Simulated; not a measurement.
**C10H14Cl2FeO4 (charge −1, doublet): density, localisation and related maps**

Input

```
crystal:
  periodic: [false, false, false]
  atoms:
    - {symbol: Fe, position_ang: [-0.000231, 0.000075, -0.005649]}
    - {symbol: Cl, position_ang: [-0.016732, -0.017977, 2.284537]}
    - {symbol: Cl, position_ang: [0.016879, 0.018095, -2.294917]}
    - {symbol: O, position_ang: [1.906066, -0.139670, 0.004883]}
    - {symbol: C, position_ang: [2.688419, 0.865360, -0.000759]}
    - {symbol: C, position_ang: [4.164086, 0.510932, -0.016729]}
    - {symbol: C, position_ang: [2.297120, 2.223706, 0.000546]}
    - {symbol: C, position_ang: [0.952257, 2.659033, 0.002209]}
    - {symbol: C, position_ang: [0.645997, 4.145512, -0.009342]}
    - {symbol: O, position_ang: [-0.077845, 1.909946, 0.007168]}
    - {symbol: H, position_ang: [4.818085, 1.402241, 0.039560]}
    - {symbol: H, position_ang: [4.388644, -0.165796, 0.833197]}
    - {symbol: H, position_ang: [4.395432, -0.052102, -0.945055]}
    - {symbol: H, position_ang: [3.086967, 2.988237, -0.003695]}
    - {symbol: H, position_ang: [1.558640, 4.770147, 0.037826]}
    - {symbol: H, position_ang: [-0.013687, 4.391333, 0.848158]}
    - {symbol: H, position_ang: [0.080472, 4.395661, -0.931176]}
    - {symbol: O, position_ang: [-1.906362, 0.139619, -0.014378]}
    - {symbol: C, position_ang: [-2.688629, -0.865445, -0.001720]}
    - {symbol: C, position_ang: [-4.164269, -0.511232, 0.020724]}
    - {symbol: C, position_ang: [-2.297249, -2.223781, -0.000102]}
    - {symbol: C, position_ang: [-0.952358, -2.658865, -0.005499]}
    - {symbol: C, position_ang: [-0.645681, -4.145209, 0.010891]}
    - {symbol: O, position_ang: [0.077530, -1.909458, -0.017109]}
    - {symbol: H, position_ang: [-4.818369, -1.402038, -0.042535]}
    - {symbol: H, position_ang: [-4.393274, 0.042024, 0.955613]}
    - {symbol: H, position_ang: [-4.390721, 0.174240, -0.821580]}
    - {symbol: H, position_ang: [-3.086955, -2.988515, 0.009478]}
    - {symbol: H, position_ang: [-1.557678, -4.770330, -0.042221]}
    - {symbol: H, position_ang: [-0.087903, -4.393360, 0.938096]}
    - {symbol: H, position_ang: [0.021339, -4.392402, -0.840457]}
basis:
  gaussian: {orbitals: def2-TZVP, fitting: {mean_field: def2-universal-jkfit}, initial_orbitals: start.molden}
total_charge: -1
magnetization: {spin_polarized: true, initial_magnetization: 1}
hamiltonian: {xc: pbe0, dispersion: d4}
scf: {omitted_lower_state_checks: [starts]}
output: {orbitals: {seedname: orbitals}}
```

Launched as:

```sh
dft run in.yaml --threads 8 --pin off --events-out ev --progress --plain --max-ram 19148MiB
```

Geometry: PBE-D4/def2-SVP; ⟨S²⟩ = 0.90, above the pure value of 0.75.

Computed with UKS PBE0-D4/def2-TZVP.

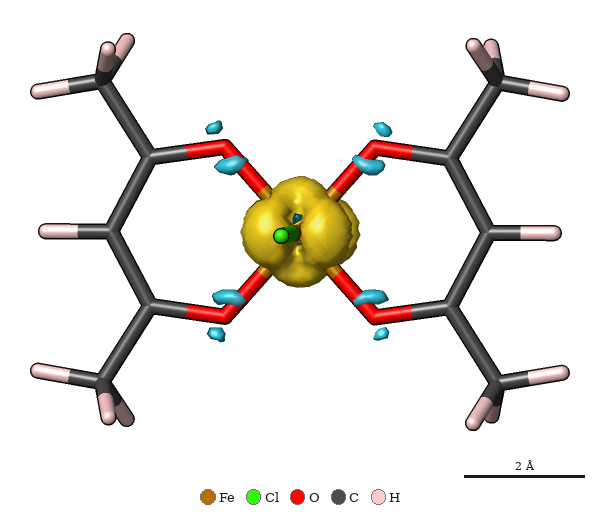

Figure 1. Isosurfaces of the spin density (α minus β) at +0.05 (yellow) and −0.05 e/Å³ (cyan), seen across its widest extent.

> Which atoms carry the spin?

The unpaired spin (1 electron) lies mostly on Fe1 (about 1.0), in electrons by Hirshfeld's partition.

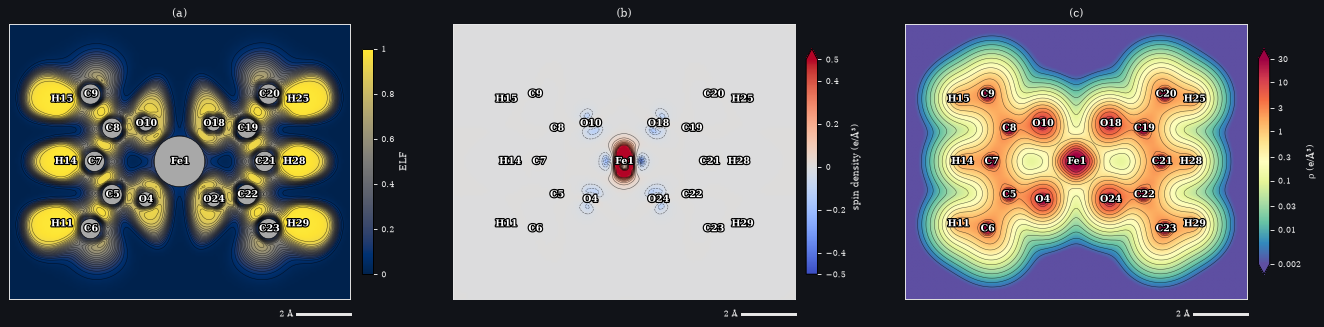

Figure 2. (a) electron localisation function; (b) spin density (α minus β); (c) total electron density on the plane of atoms C21, C22 and O24. Grey discs cover the atomic cores in the ELF map.

> Describe what can be read from this map.

The plane passes through Fe, O, C and H nuclei.
C–O (1.27 Å): ρ is about 2.9 e/Å³ halfway; the ELF peaks at about 0.90 between the atoms: a short, strongly polar bond.
C–C (1.41 Å): ρ at the midpoint is about 2.1 e/Å³; the ELF peaks at about 0.95 between the atoms; a covalent bond.
Fe–O (1.91 Å): the density is about 0.62 e/Å³ at the midpoint; the ELF peaks at about 0.90 in the valence shell of O, 0.6 Å from its nucleus, and is about 0.20 at the midpoint.
C–H (1.10 Å): the density is about 1.9 e/Å³ at the midpoint; the ELF climbs to about 1 towards the hydrogen, as it does in any bond to H; an ordinary covalent bond to hydrogen.
C–C (1.52 Å): ρ at the midpoint is about 1.7 e/Å³; the ELF peaks at about 1 between the atoms; a shared electron pair.

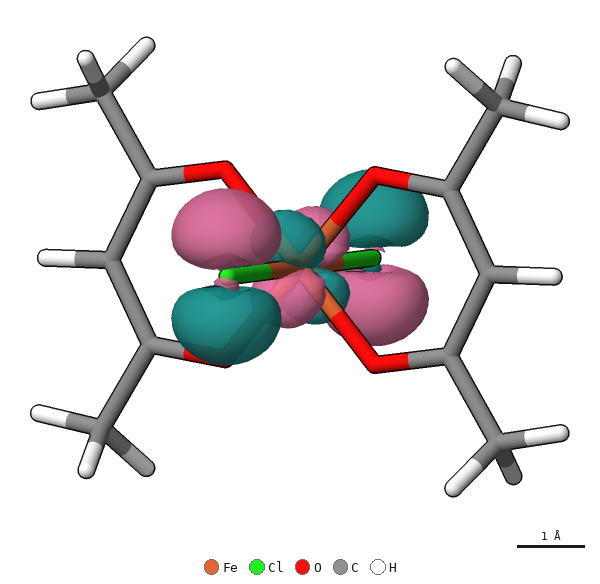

Figure 3. The HOMO (β) at ±0.15 Å⁻³ᐟ² (teal and pink are the two phases), seen at a tilt.

> Describe this orbital and give its energy.

It lies mainly on Fe1 (about 40 %), Cl2 (about 30 %) and Cl3 (about 30 %); it is gerade (even under inversion). Its energy is −2.69 eV.

Run time: the PBE0-D4/def2-TZVP single point behind this (31 atoms in its input) needed 2.5 min (wall time) on 8 threads of Arm Neoverse V2. The host was shared, and the program was a development build.
